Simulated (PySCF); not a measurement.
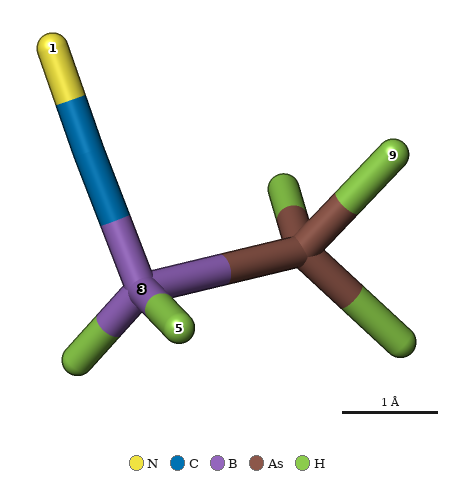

The input geometry (stick view, seen at a tilt; atoms are numbered from 1 in the order of the input).

# CH$_{5}$AsBN: NMR shielding calculation

- system: CH$_{5}$AsBN
- method: GIAO PBE0/pcSseg-1 NMR shielding, non-relativistic, gas phase (PySCF 2.14.0)

The geometry comes from this level: GFN2-xTB. Figures and captions count atoms from 1; the log counts them from 0 in places.

Input
```
{"job": {"kind": "nmr", "xc": "PBE0", "basis": "pcSseg-1", "pop": false}, "charge": 0, "multiplicity": 1}
N      1.799047     1.899558     0.569608
C      1.439939     0.919849     0.089676
B      0.899851    -0.395499    -0.535227
As    -1.051198    -0.258784     0.180487
H      0.829860    -0.371518    -1.721301
H      1.367671    -1.379480    -0.060713
H     -1.258341    -0.140123     1.640579
H     -2.173302    -1.216891    -0.037932
H     -1.839966     0.948882    -0.150356
```

The first line tells a small driver script what to run in PySCF; the rest is the geometry in Å.

Hardware: 1 CPU thread, shared host.

Run as:
```bash
OMP_NUM_THREADS=1 python <driver script> task.json out
```

What the program printed
```
coarse grid: 35176 points
cycle   1  E = -2355.8170784887  dE = -5.034e-01  |g| = 8.148e-01  |ddm| = 2.745e+00
cycle   2  E = -2355.7610686913  dE =  5.601e-02  |g| = 8.810e-01  |ddm| = 1.161e+00
cycle   3  E = -2355.8568592736  dE = -9.579e-02  |g| = 3.489e-01  |ddm| = 7.783e-01
cycle   4  E = -2355.8820320774  dE = -2.517e-02  |g| = 8.650e-02  |ddm| = 2.351e-01
cycle   5  E = -2355.8833678264  dE = -1.336e-03  |g| = 6.801e-03  |ddm| = 5.826e-02
cycle   6  E = -2355.8833760399  dE = -8.214e-06  |g| = 3.062e-03  |ddm| = 1.123e-02
final grid: 73344 points
cycle   7  E = -2355.8833757181  dE =  2.039e-07  |g| = 3.242e-03  |ddm| = 6.922e-03
cycle   8  E = -2355.8833730424  dE =  2.676e-06  |g| = 4.695e-03  |ddm| = 7.208e-03
cycle   9  E = -2355.8833784871  dE = -5.445e-06  |g| = 1.638e-03  |ddm| = 4.024e-03
cycle  10  E = -2355.8833790618  dE = -5.747e-07  |g| = 3.201e-05  |ddm| = 1.030e-03
cycle  11  E = -2355.8833790621  dE = -2.024e-10  |g| = 5.119e-06  |ddm| = 2.794e-05
```

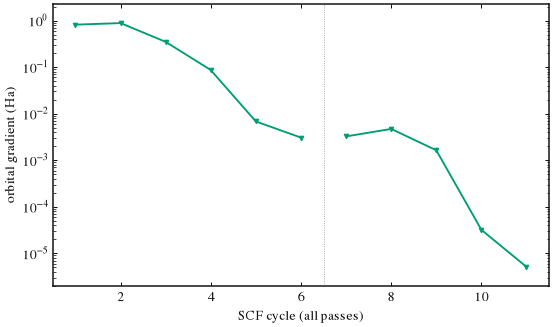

Convergence of the self-consistent field: orbital gradient against the SCF cycle. The dotted line marks the change from a coarse to the final integration grid. The first 6 cycles use a coarse grid, the final grid takes over at cycle 7, and the field converges after 11 cycles in all.

```
converged SCF energy = -2355.8833790621

GIAO shielding tensors (ppm)
atom      isotropic    diamagn.    paramagn.     s11        s22        s33       span
  0 N      -78.058     338.769    -416.828   -269.335   -242.236    277.395    546.730
  1 C       56.522     260.852    -204.330    -62.043    -59.650    291.259    353.302
  2 B      142.979     186.758     -43.779    136.661    138.007    154.270     17.608
  3 As    1709.456    2878.569   -1169.113   1653.592   1660.154   1814.622    161.030
  4 H       29.481      27.226       2.256     25.764     28.344     34.336      8.572
  5 H       29.481      27.230       2.251     25.765     28.345     34.333      8.568
  6 H       27.784      29.740      -1.957     21.237     21.772     40.342     19.105
  7 H       27.541      28.470      -0.929     20.634     20.880     41.109     20.474
  8 H       27.777      29.726      -1.949     21.233     21.769     40.329     19.097
```

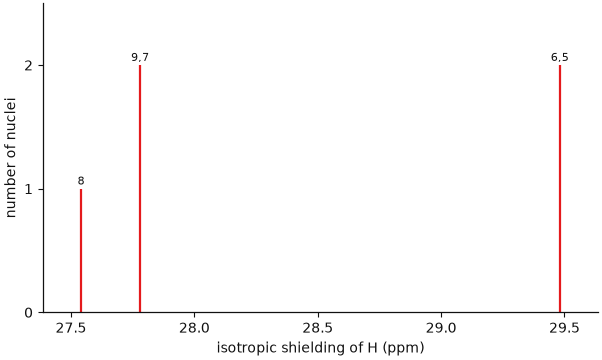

Isotropic shieldings of the hydrogen nuclei in this fixed geometry, labelled by atom number; shielding grows to the right, so chemical shift grows to the left. The least shielded is H8 (27.5 ppm), the most shielded H5 (29.5 ppm).

Summary

| quantity | value |
| --- | --- |
| outcome | converged |
| total energy | −2355.883379 hartree |
| HOMO | −8.63 eV |
| LUMO | −0.71 eV |
| dipole moment | 6.22 D |
| isotropic shielding, N | −78.1 ppm |
| isotropic shielding, C | 56.5 ppm |
| isotropic shielding, B | 143.0 ppm |
| isotropic shielding, As | 1709.5 ppm |
| isotropic shielding, H | 27.5 to 29.5 ppm |
| wall time | 5 s |
| peak memory | 0.59 GiB |

Notes

Settings chosen away from the usual ones: PBE0/pcSseg-1. Spin–orbit coupling is left out, which matters for the heavy atoms.

Hardware used: one thread of Intel Xeon 6975P-C. The machine was shared with other jobs.
